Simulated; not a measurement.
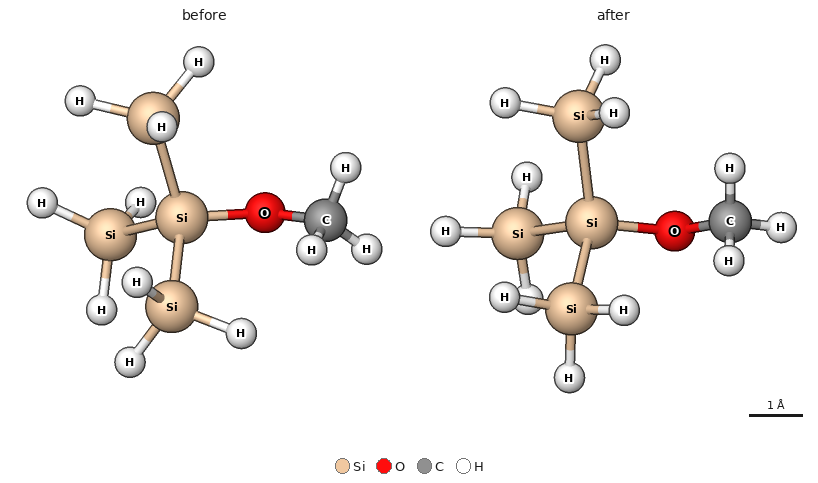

The structure of CH$_{12}$OSi$_{4}$ before (left) and after (right) a relaxation, at one scale.

The picture is a ball-and-stick view, seen at a tilt.

The run prepares the start of a later molecular dynamics calculation, from a guessed geometry.

The calculation used RKS B3LYP-D4/STO-3G. Set-up: no spin polarisation; force threshold 0.02 eV/Å; at most 40 steps.

> Summarise the run.

An H atom moves most after the best rigid fit: 1.04 Å. By element the largest moves are H 1.04 Å, O 0.40 Å, Si 0.32 Å, C 0.09 Å. Among the contacts that change: O–Si 1.680 → 1.747 Å, Si–Si 2.218 → 2.274 Å, C–O 1.420 → 1.461 Å, H–Si 1.460 → 1.445 Å. Bond angles that change, for instance: Si–O–C 125.0° → 111.3°, O–Si–Si 109.5° → 103.5°, O–C–H 109.5° → 113.6°. Among other motions, groups turn about Si–Si by about 45°, C–O by about 40°, Si–Si by about 35°. After 20 accepted moves (22 points after the start) the energy has fallen by 12.9 kcal/mol. Largest force component: 2.4 eV/Å at the start, 0.0055 eV/Å at the end. The line search rejected the trial steps at points 7, 18 of the run, counted from 0. The forces were under the threshold at step 6 (counted from 0), but the run went on from there.

Limits of the set-up: STO-3G is a minimal basis, so the numbers are rough.

The B3LYP-D4/STO-3G relaxation behind this (18 atoms in its input) took 2.2 min of wall time on one thread of Arm Neoverse V1, with a peak memory of 0.17 GiB. Launch command: `dft run input.yaml --threads 1 --pin off --max-ram 2048MiB --backend cpu --events-out ev --progress --plain --runs-dir out`. The host was shared, so the time is rough. The program was a development build.
